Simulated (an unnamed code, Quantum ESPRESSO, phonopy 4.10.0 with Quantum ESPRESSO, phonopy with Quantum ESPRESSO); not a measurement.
## PbS2 (P-6m2): converging finite-displacement phonons

Wanted: convergence of finite-displacement phonons of PbS2 (P-6m2).

Main program and level: Quantum ESPRESSO 7.5; DFT LDA, scalar-relativistic, plane waves, PseudoDojo norm-conserving pseudopotentials (first level).

## (1) The starting structure

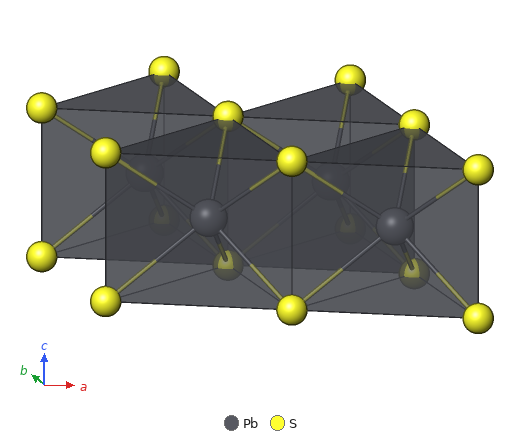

Start, viewed slightly off an axis; lead dark grey, sulfur yellow. 2×2×1 cells are drawn. Some periodic images of atoms are drawn too.

The cell holds 3 atoms: 1 Pb and 2 S. Its edges and angles: a = 3.820 Å, b = 3.820 Å, c = 20.000 Å, α = 90.0°, β = 90.0°, γ = 120.0°. Vacuum lies along c.

## (2) A probe with smearing

A cheap run with smearing and empty bands tells whether the crystal has a gap, which sets the smearing width and the k meshes later on.

This step: DFT LDA, scalar-relativistic, plane waves, PAW; PAW set soft_1 (unnamed code).

input.yaml reads:

```yaml
crystal:
  lattice:
    - [3.82, 0.0, 0.0]
    - [-1.91, 3.30822, 0.0]
    - [0.0, 0.0, 20.0]
  atoms:
    - { symbol: Pb, position: [0.333333, 0.666667, 0.5] }
    - { symbol: S, position: [0.666667, 0.333333, 0.5775] }
    - { symbol: S, position: [0.666667, 0.333333, 0.4225] }
kpoints:
  mp_grid: { grid: [6, 6, 1] }
hamiltonian:
  xc: lda
  pseudopotentials: { kind: paw, paw: { folder: soft_1 }, xc_functional: pbe }
scf:
  occupations: { method: gaussian, width: 0.1 }
output:
  forces: true
  stress: true
  eigenvalues: true
```

Command:

```console
> dft run input.yaml --threads 2 --pin off --max-ram 5120MiB --backend cpu --events-out ev --progress --plain --runs-dir out
```

Numbers of over 12 decimals in the logs are rounded to 6 here.

The log of the run:

```text
Warning: the atoms were moved onto the symmetric positions of the space group found under crystal.symmetry.tolerance 1.0e-5 (fractional; no operation is sought that the atoms, as they stand in a round, miss by more than twice it, and no atom is moved by as much as it), and the run uses the moved positions. Before a round's move an operation carried an atom to 5.09e-6 Å from where it should land, the largest such dist [...]
Engine: dft, aarch64-unknown-linux-gnu
Pseudopotentials: kind: paw
Pseudopotential: Pb, paw, valence charge 14, recommended cutoff 420 eV (normal), soft_1/Pb.paw
Pseudopotential: S, paw, valence charge 6, recommended cutoff 420 eV (normal), soft_1/S.paw
Functional definition: SPW92
  exchange = slater_x
  correlation = pw_c
Crystal: 3 atoms, lattice volume = 252.748 Å³
Basis set: ecut = 420 eV, 4951 PW (Γ)
Bands: 17, of which v1, the nominal top of the filled ones, is band 13 counted from 1 (12 counted from 0)
[...]
E_core_change = 0.228771  (= ΣΔE_core)
  E_smearing   = -0.019515  (= −TS)
  E_closure    = 0.000000  (closes the sum)
  Σ components = -13342.110656   (vs F -13342.110656, Δ=0.00e0)
--- Forces (eV/Å), atoms counted from 1 ---
  atom   1  Pb     0.00000000     0.00000000     0.00000000
  atom   2  S      0.00000000     0.00000000     0.90415846
  atom   3  S      0.00000000     0.00000000    -0.90415846
  max |Σ_I F_I| component: 2.22e-16 eV/Å
--- Stress (GPa, compression-positive) ---
       -0.943694       0.000000       0.000000
        0.000000      -0.943694       0.000000
        0.000000       0.000000       1.777934
  P = ⅓ Tr σ = -0.0365 GPa (-0.365 kbar)
--- Band table (eV; the first three rows and the last of 7) ---
  k-point 0: bands = [... 9 lower, -3.9474, -3.7160, -3.1310, -3.1178, -3.1178, 0.9457, 1.8072, 1.8072]
  k-point 1: bands = [... 9 lower, -4.3584, -4.2800, -3.4053, -3.2071, -2.1743, 0.9855, 1.9317, 2.3163]
  k-point 2: bands = [... 9 lower, -5.7003, -5.0255, -3.3735, -3.0338, -2.4371, 0.5804, 2.1962, 2.8370]
  k-point 6: bands = [... 9 lower, -6.0696, -5.7869, -4.5612, -2.7084, -1.8485, 0.5971, 3.6942, 3.9981]
[key lines of the parts left out:]
SCF converged after 9 iterations
Free energy (F): -13342.110656 eV
Fermi energy:    -2.731690 eV
```

Wall time 1.8 s (2 threads of Arm Neoverse V1, shared host); peak memory 0.36 GiB.

Numbers from this step:

```
gap on the k-mesh : 0 eV
area per atom     : 4.212 Å²
```

No gap opens on this mesh, so smearing is kept.

## (3) The level's own cell, Quantum ESPRESSO LDA

A level has its own equilibrium cell, which is sought here. Plane waves with PseudoDojo NC potentials: the basis doesn't move with the atoms and converges with the cutoff.

This step: DFT LDA, scalar-relativistic, plane waves, PseudoDojo norm-conserving pseudopotentials (Quantum ESPRESSO 7.5).

relax.py reads:

```python
import os
import numpy as np
from ase.io import read, write
from ase.calculators.espresso import Espresso, EspressoProfile
from ase.constraints import FixSymmetry
from ase.optimize import BFGS
from ase.filters import FrechetCellFilter

def calculator(label):
    return Espresso(profile=EspressoProfile(command='mpirun -n 2 pw.x -nk 2', pseudo_dir=os.path.abspath('pseudo')), directory=label,
                    pseudopotentials={'Pb': 'Pb.upf', 'S': 'S.upf'}, kpts=(12, 12, 1),
                    input_data=dict(ecutwfc=62.0, ecutrho=248.0, occupations='smearing', smearing='fd', degauss=0.00735, conv_thr=1e-10,
                                    mixing_beta=0.7, electron_maxstep=200, tprnfor=True, tstress=True))

atoms = read('POSCAR')
atoms.set_constraint(FixSymmetry(atoms, symprec=1e-3))
atoms.calc = calculator('relax')
opt = BFGS(FrechetCellFilter(atoms, mask=[1, 1, 0, 0, 0, 1]), trajectory='relax.traj')
if not opt.run(fmax=0.002, steps=80):
    raise RuntimeError('relaxation not converged')
print('cell', atoms.cell.cellpar().round(4), 'volume per atom', round(atoms.get_volume() / len(atoms), 4))
```

POSCAR reads:

```
Pb S 
 1.0000000000000000
     3.8199999999999998    0.0000000000000000    0.0000000000000000
    -1.9099999999999999    3.3082199999999999    0.0000000000000000
     0.0000000000000000    0.0000000000000000   20.0000000000000000
 Pb  S  
   1   2
Direct
  0.3333330000000000  0.6666670000000000  0.5000000000000000
  0.6666670000000000  0.3333330000000000  0.5775000000000000
  0.6666670000000000  0.3333330000000000  0.4225000000000000
```

Command:

```console
> python relax.py
```

The log of the run:

```text

```

The run was cut off at its time limit.

No relaxed cell came of it, so the runs below take the starting cell.

## (4) Atoms to rest in the given cell, Quantum ESPRESSO LDA

The cell is kept, and the atoms are brought to rest at this level, so that the force constants belong to its own geometry. 

relax.py reads:

```python
import os
import numpy as np
from ase.io import read, write
from ase.calculators.espresso import Espresso, EspressoProfile
from ase.constraints import FixSymmetry
from ase.optimize import BFGS

def calculator(label):
    return Espresso(profile=EspressoProfile(command='mpirun -n 2 pw.x -nk 2', pseudo_dir=os.path.abspath('pseudo')), directory=label,
                    pseudopotentials={'Pb': 'Pb.upf', 'S': 'S.upf'}, kpts=(12, 12, 1),
                    input_data=dict(ecutwfc=19.0, ecutrho=76.0, occupations='smearing', smearing='fd', degauss=0.00735, conv_thr=1e-10,
                                    mixing_beta=0.7, electron_maxstep=200, tprnfor=True, tstress=False))

atoms = read('POSCAR')
atoms.set_constraint(FixSymmetry(atoms, symprec=1e-3))
atoms.calc = calculator('relax')
opt = BFGS(atoms, trajectory='relax.traj')
if not opt.run(fmax=0.002, steps=80):
    raise RuntimeError('relaxation not converged')
print('cell', atoms.cell.cellpar().round(4), 'volume per atom', round(atoms.get_volume() / len(atoms), 4))
```

POSCAR is that of step 3.

Command:

```console
> python relax.py
```

The log of the run:

```text
[clock times left out]
Step          Energy          fmax
BFGS:    0    -2449.398279        0.765914
BFGS:    1    -2449.413875        0.659324
BFGS:    2    -2449.460095        0.035928
BFGS:    3    -2449.460246        0.002886
BFGS:    4    -2449.460247        0.000022
cell [  3.82   3.82  20.    90.    90.   120.  ] volume per atom 84.2493
```

Step by step:

| step | energy less that of the first step (eV) | largest force (eV/Å) |
| --- | --- | --- |
| 1 | 0.0000 | 0.7659 |
| 2 | -0.0156 | 0.6593 |
| 3 | -0.0618 | 0.0359 |
| 4 | -0.0620 | 0.0029 |
| 5 | -0.0620 | 0.0000 |

The atoms that moved most (Å):

| atom | dx | dy | dz | length |
| --- | --- | --- | --- | --- |
| S2 | 0.000 | 0.000 | 0.083 | 0.083 |
| S3 | 0.000 | 0.000 | -0.083 | 0.083 |

The relaxed structure:

```cif
data_structure
_symmetry_space_group_name_H-M 'P 1'
_symmetry_Int_Tables_number 1
_cell_length_a 3.8200
_cell_length_b 3.8200
_cell_length_c 20.0000
_cell_angle_alpha 90.000
_cell_angle_beta 90.000
_cell_angle_gamma 120.000
_cell_volume 252.75
loop_
_atom_site_label
_atom_site_type_symbol
_atom_site_fract_x
_atom_site_fract_y
_atom_site_fract_z
_atom_site_occupancy
Pb1 Pb 0.33333 0.66667 0.50000 1
S2 S 0.66667 0.33333 0.58164 1
S3 S 0.66667 0.33333 0.41836 1
```

The free energy falls by 20.7 meV an atom, and the optimiser's largest gradient ends at 2.2e-5 eV/Å.

## (5) Displaced cells, cutoff 19 Ry

At the zone centre all cells move alike, so single atoms of the unit cell are moved, by 0.02 Å along the few directions that symmetry leaves unlike. In this tall cell the chosen directions point almost along c, so the in-plane shifts are only some thousandths of an Å and the in-plane and shear modes carry more noise.

forces.py reads:

```python
import os
import numpy as np
from ase.io import read, write
from ase.calculators.espresso import Espresso, EspressoProfile
from glob import glob

def calculator(label):
    return Espresso(profile=EspressoProfile(command='mpirun -n 2 pw.x -nk 2', pseudo_dir=os.path.abspath('pseudo')), directory=label,
                    pseudopotentials={'Pb': 'Pb.upf', 'S': 'S.upf'}, kpts=(12, 12, 1),
                    input_data=dict(ecutwfc=19.0, ecutrho=76.0, occupations='smearing', smearing='fd', degauss=0.00735, conv_thr=1e-10,
                                    mixing_beta=0.7, electron_maxstep=200, tprnfor=True, tstress=False))

forces = []
for name in sorted(glob('POSCAR-*')):
    atoms = read(name, format='vasp')
    atoms.calc = calculator(name.replace('POSCAR', 'disp'))
    forces.append(atoms.get_forces())
    print(name, 'energy', round(atoms.get_potential_energy(), 6), 'eV  largest force', round(float(abs(forces[-1]).max()), 5), 'eV/A', flush=True)
np.save('forces.npy', np.array(forces))
```

POSCAR reads:

```
Pb S 
 1.0000000000000000
     3.8200013183080199    0.0000000000000000    0.0000000000000000
    -1.9100006341540106    3.3082181985785475    0.0000000000000000
     0.0000000000000000    0.0000000000000000   20.0000000000000000
 Pb  S  
   1   2
Direct
  0.3333333333333334  0.6666666666666666  0.5000000000000000
  0.6666666666666666  0.3333333333333334  0.5816432000000001
  0.6666666666666666  0.3333333333333334  0.4183568000000000
```

displace.py reads:

```python
import phonopy
from phonopy.interface.calculator import read_crystal_structure, write_supercells_with_displacements

cell, info = read_crystal_structure('POSCAR', interface_mode='vasp')
ph = phonopy.Phonopy(cell, supercell_matrix=[1, 1, 1], primitive_matrix='P')
ph.generate_displacements(distance=0.02)
write_supercells_with_displacements('vasp', ph.supercell, ph.supercells_with_displacements)
ph.save('phonopy_disp.yaml')
print(len(ph.supercells_with_displacements), 'displaced supercells of', len(ph.supercell), 'atoms')
```

Command:

```console
> python displace.py
> python forces.py
```

The log of the run:

```text
POSCAR-001 energy -2449.458618 eV  largest force 0.16284 eV/A
POSCAR-002 energy -2449.459075 eV  largest force 0.11756 eV/A
POSCAR-003 energy -2449.459001 eV  largest force 0.12846 eV/A
```

The largest force components lie between 0.12 and 0.16 eV/Å.

## (6) Force constants by phonopy, cutoff 19 Ry

Forces over shifts give the constants, symmetry fills in the rest, and the drift of the forces is removed so that the acoustic modes vanish at Γ.

phonons.py reads:

```python
import numpy as np
import phonopy

ph = phonopy.load('phonopy_disp.yaml', produce_fc=False, is_nac=False)
f = np.load('forces.npy')
ph.forces = f - f.mean(axis=1, keepdims=True)
ph.produce_force_constants()
ph.symmetrize_force_constants()
ph.run_qpoints([[0, 0, 0]])
print('THz', np.round(ph.qpoints.frequencies[0], 3))
ph.set_irreps([0, 0, 0], degeneracy_tolerance=0.05)
ph.show_irreps()
```

Command:

```console
> python phonons.py
```

The log of the run:

```text
THz [-4.027 -4.027 -0.    -0.     0.     4.433  4.433  6.43   7.996]

-------------------------------
  Irreducible representations
-------------------------------
q-point: [0. 0. 0.]
Point group: -6m2
Point group at q-point: -6m2

Original rotation matrices:

     1         2         3         4         5         6
 --------  --------  --------  --------  --------  --------
  1  0  0  -1  1  0   0 -1  0   1  0  0  -1  1  0   0 -1  0
  0  1  0  -1  0  0   1 -1  0   0  1  0  -1  0  0   1 -1  0
  0  0  1   0  0 -1   0  0  1   0  0 -1   0  0  1   0  0 -1

     7         8         9        10        11        12
 --------  --------  --------  --------  --------  --------
  0 -1  0   1  0  0  -1  1  0   0 -1  0   1  0  0  -1  1  0
 -1  0  0   1 -1  0   0  1  0  -1  0  0   1 -1  0   0  1  0
  0  0 -1   0  0  1   0  0 -1   0  0  1   0  0 -1   0  0  1

Transformation matrix:

 1.000  0.000  0.000
 0.000  1.000  0.000
 0.000  0.000  1.000

Rotation matrices after transformation matrix:

     E        S3        C3        sgh       C3        S3
 --------  --------  --------  --------  --------  --------
  1  0  0  -1  1  0   0 -1  0   1  0  0  -1  1  0   0 -1  0
  0  1  0  -1  0  0   1 -1  0   0  1  0  -1  0  0   1 -1  0
  0  0  1   0  0 -1   0  0  1   0  0 -1   0  0  1   0  0 -1

    C'2       sgv       C'2       sgv       C'2       sgv
 --------  --------  --------  --------  --------  --------
  0 -1  0   1  0  0  -1  1  0   0 -1  0   1  0  0  -1  1  0
 -1  0  0   1 -1  0   0  1  0  -1  0  0   1 -1  0   0  1  0
  0  0 -1   0  0  1   0  0 -1   0  0  1   0  0 -1   0  0  1

Character table:

  1 (  -4.027): E''
    ( 2,   0.0) ( 1,   0.0) ( 1, 180.0) ( 2, 180.0) ( 1, 180.0) ( 1,   0.0)
    ( 0,   0.0) ( 0,   0.0) ( 0,   0.0) ( 0,   0.0) ( 0,   0.0) ( 0,   0.0)

  3 (  -0.000): Not found. Try adjusting tolerance value in IRREPS.
    ( 3,   0.0) ( 2, 180.0) ( 0,   0.0) ( 1,   0.0) ( 0,   0.0) ( 2, 180.0)
    ( 1, 180.0) ( 1,   0.0) ( 1, 180.0) ( 1,   0.0) ( 1, 180.0) ( 1,   0.0)

  6 (   4.433): E'
    ( 2,   0.0) ( 1, 180.0) ( 1, 180.0) ( 2,   0.0) ( 1, 180.0) ( 1, 180.0)
    ( 0,   0.0) ( 0,   0.0) ( 0,   0.0) ( 0,   0.0) ( 0,   0.0) ( 0,   0.0)

  8 (   6.430): A2''
    ( 1,   0.0) ( 1, 180.0) ( 1,   0.0) ( 1, 180.0) ( 1,   0.0) ( 1, 180.0)
    ( 1, 180.0) ( 1,   0.0) ( 1, 180.0) ( 1,   0.0) ( 1, 180.0) ( 1,   0.0)

  9 (   7.996): A1'
    ( 1,   0.0) ( 1,   0.0) ( 1,   0.0) ( 1,   0.0) ( 1,   0.0) ( 1,   0.0)
    ( 1,   0.0) ( 1,   0.0) ( 1,   0.0) ( 1,   0.0) ( 1,   0.0) ( 1,   0.0)
```

Worked out from the results:

```
highest optical zone-centre mode (no LO-TO term) : 266.7 cm⁻¹
lowest optical zone-centre mode                  : -134.3 cm⁻¹
```

No LO-TO term; unit eigenvectors of the mass-weighted matrix. The modes at Γ (shares of kinetic energy by element, %) (negative means imaginary):

| mode | frequency (cm⁻¹) | Pb % | S % |
| --- | --- | --- | --- |
| 1 | -134.3 | 0 | 100 |
| 2 | -134.3 | 0 | 100 |
| 3 | 0.0 | 76 | 24 |
| 4 | 0.0 | 76 | 24 |
| 5 | 0.0 | 76 | 24 |
| 6 | 147.9 | 24 | 76 |
| 7 | 147.9 | 24 | 76 |
| 8 | 214.5 | 24 | 76 |
| 9 | 266.7 | 0 | 100 |

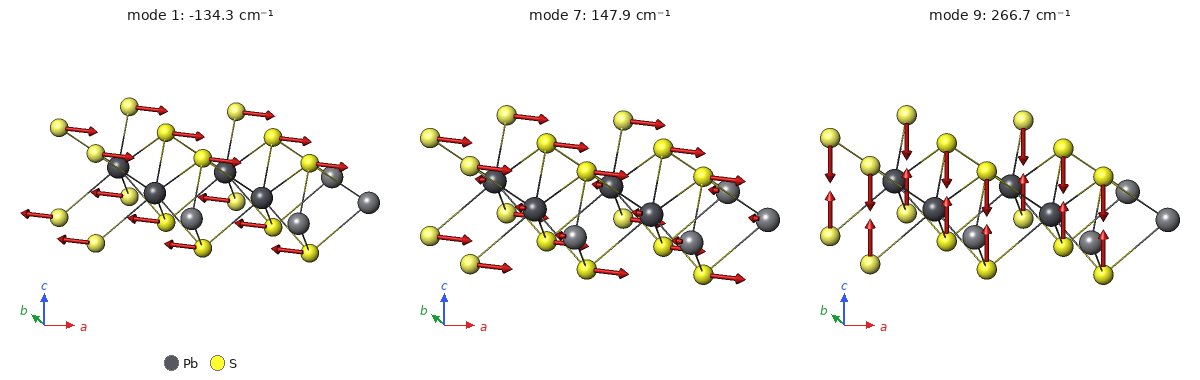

Displacement patterns of modes 1, 7 and 9 at Γ; arrows are exaggerated. 2×2×1 cells are drawn. Some periodic images of atoms are drawn too.

The lowest optical mode at Γ is imaginary, 134i cm⁻¹.

## (7) Atoms to rest in the given cell, Quantum ESPRESSO LDA

The cell is kept, and the atoms are brought to rest at this level, so that the force constants belong to its own geometry. 

Changes to relax.py since step 4:

```diff
@@ -10,3 +10,3 @@
                     pseudopotentials={'Pb': 'Pb.upf', 'S': 'S.upf'}, kpts=(12, 12, 1),
-                    input_data=dict(ecutwfc=19.0, ecutrho=76.0, occupations='smearing', smearing='fd', degauss=0.00735, conv_thr=1e-10,
+                    input_data=dict(ecutwfc=29.0, ecutrho=116.0, occupations='smearing', smearing='fd', degauss=0.00735, conv_thr=1e-10,
                                     mixing_beta=0.7, electron_maxstep=200, tprnfor=True, tstress=False))
```

POSCAR is that of step 5.

Command:

```console
> python relax.py
```

The log of the run:

```text
[clock times left out]
Step          Energy          fmax
BFGS:    0    -2504.943048        0.027650
BFGS:    1    -2504.943068        0.023528
BFGS:    2    -2504.943121        0.000091
cell [  3.82   3.82  20.    90.    90.   120.  ] volume per atom 84.2493
```

Hardly anything moved in the relaxation; the energy changed by under 0.2 meV an atom.

The free energy falls by 0.0 meV an atom, and the optimiser's largest gradient ends at 9.1e-5 eV/Å.

## (8) Displaced cells, cutoff 29 Ry

The cutoff sets the plane-wave basis or, with atomic orbitals, the real-space grid on which the energy ripples as atoms move; second derivatives magnify both errors, so it is scanned. In this tall cell the chosen directions point almost along c, so the in-plane shifts are only some thousandths of an Å and the in-plane and shear modes carry more noise.

Changes to forces.py since step 5:

```diff
@@ -9,3 +9,3 @@
                     pseudopotentials={'Pb': 'Pb.upf', 'S': 'S.upf'}, kpts=(12, 12, 1),
-                    input_data=dict(ecutwfc=19.0, ecutrho=76.0, occupations='smearing', smearing='fd', degauss=0.00735, conv_thr=1e-10,
+                    input_data=dict(ecutwfc=29.0, ecutrho=116.0, occupations='smearing', smearing='fd', degauss=0.00735, conv_thr=1e-10,
                                     mixing_beta=0.7, electron_maxstep=200, tprnfor=True, tstress=False))
```

POSCAR reads:

```
Pb S 
 1.0000000000000000
     3.8200013183080199    0.0000000000000000    0.0000000000000000
    -1.9100006841540100    3.3082181697110342    0.0000000000000000
     0.0000000000000000    0.0000000000000000   20.0000000000000000
 Pb  S  
   1   2
Direct
  0.3333333333333333  0.6666666666666666  0.5000000000000000
  0.6666666666666666  0.3333333333333333  0.5817757000000000
  0.6666666666666666  0.3333333333333333  0.4182243000000000
```

displace.py is that of step 5.

Command:

```console
> python displace.py
> python forces.py
```

The log of the run:

```text
POSCAR-001 energy -2504.941008 eV  largest force 0.21175 eV/A
POSCAR-002 energy -2504.941626 eV  largest force 0.15103 eV/A
POSCAR-003 energy -2504.941576 eV  largest force 0.1582 eV/A
```

The largest force components lie between 0.15 and 0.21 eV/Å.

## (9) Force constants by phonopy, cutoff 29 Ry

phonons.py is that of step 6.

Command:

```console
> python phonons.py
```

The log of the run:

```text
THz [-3.869 -3.869 -0.     0.     0.     4.705  4.705  7.335  8.882]

-------------------------------
  Irreducible representations
-------------------------------
q-point: [0. 0. 0.]
Point group: -6m2
Point group at q-point: -6m2

Original rotation matrices:

     1         2         3         4         5         6
 --------  --------  --------  --------  --------  --------
  1  0  0  -1  1  0   0 -1  0   1  0  0  -1  1  0   0 -1  0
  0  1  0  -1  0  0   1 -1  0   0  1  0  -1  0  0   1 -1  0
  0  0  1   0  0 -1   0  0  1   0  0 -1   0  0  1   0  0 -1

     7         8         9        10        11        12
 --------  --------  --------  --------  --------  --------
[...]
Transformation matrix:

 1.000  0.000  0.000
 0.000  1.000  0.000
 0.000  0.000  1.000

Rotation matrices after transformation matrix:

     E        S3        C3        sgh       C3        S3
 --------  --------  --------  --------  --------  --------
[...]
C'2       sgv       C'2       sgv       C'2       sgv
 --------  --------  --------  --------  --------  --------
[...]
-1  0  0   1 -1  0   0  1  0  -1  0  0   1 -1  0   0  1  0
  0  0 -1   0  0  1   0  0 -1   0  0  1   0  0 -1   0  0  1

Character table:

  1 (  -3.869): E''
    ( 2,   0.0) ( 1,   0.0) ( 1, 180.0) ( 2, 180.0) ( 1, 180.0) ( 1,   0.0)
    ( 0,   0.0) ( 0,   0.0) ( 0,   0.0) ( 0,   0.0) ( 0,   0.0) ( 0,   0.0)

  3 (  -0.000): Not found. Try adjusting tolerance value in IRREPS.
    ( 3,   0.0) ( 2, 180.0) ( 0,   0.0) ( 1,   0.0) ( 0,   0.0) ( 2, 180.0)
[...]
6 (   4.705): E'
[...]
8 (   7.335): A2''
[...]
9 (   8.882): A1'
    ( 1,   0.0) ( 1,   0.0) ( 1,   0.0) ( 1,   0.0) ( 1,   0.0) ( 1,   0.0)
    ( 1,   0.0) ( 1,   0.0) ( 1,   0.0) ( 1,   0.0) ( 1,   0.0) ( 1,   0.0)
```

The highest optical mode goes from 267 cm⁻¹ in the first run to 296 cm⁻¹ in the same cell.

## (10) Side by side: Quantum ESPRESSO LDA PseudoDojo 19 and Quantum ESPRESSO LDA PseudoDojo 29

Modes are matched by rank at each shared wavevector, so modes of unlike symmetry can be paired where their order differs.

Worked out from the results:

- root-mean-square difference: 18.29 cm⁻¹
- largest difference: 30.18 cm⁻¹

Mode numbers are those of the first run; the acoustic modes at Γ are left out. Frequencies side by side, by row:

| q (reciprocal lattice) | mode | Quantum ESPRESSO LDA PseudoDojo 19 (cm⁻¹) | Quantum ESPRESSO LDA PseudoDojo 29 (cm⁻¹) |
| --- | --- | --- | --- |
| 0 0 0 | 1 | -134.3 | -129.1 |
| 0 0 0 | 2 | -134.3 | -129.1 |
| 0 0 0 | 6 | 147.9 | 156.9 |
| 0 0 0 | 7 | 147.9 | 156.9 |
| 0 0 0 | 8 | 214.5 | 244.7 |
| 0 0 0 | 9 | 266.7 | 296.3 |

The largest difference on the solved modes is 30.2 cm⁻¹, 11 % of the first level's highest frequency, between 214 and 245 cm⁻¹ as paired by rank.

[end of part 1 of 2]

[Host names and launcher messages were left out of these logs when they were recorded.]

[Logs are printed without paths, hosts, clocks, repeated set-up lines and the standing remarks that a program may print on its own settings, such as how far it seeks lower states.]

[Hosts, paths, dates, database ids (printed as entryN), source tags and the programs' standing remarks are cut or masked in the printed files.]
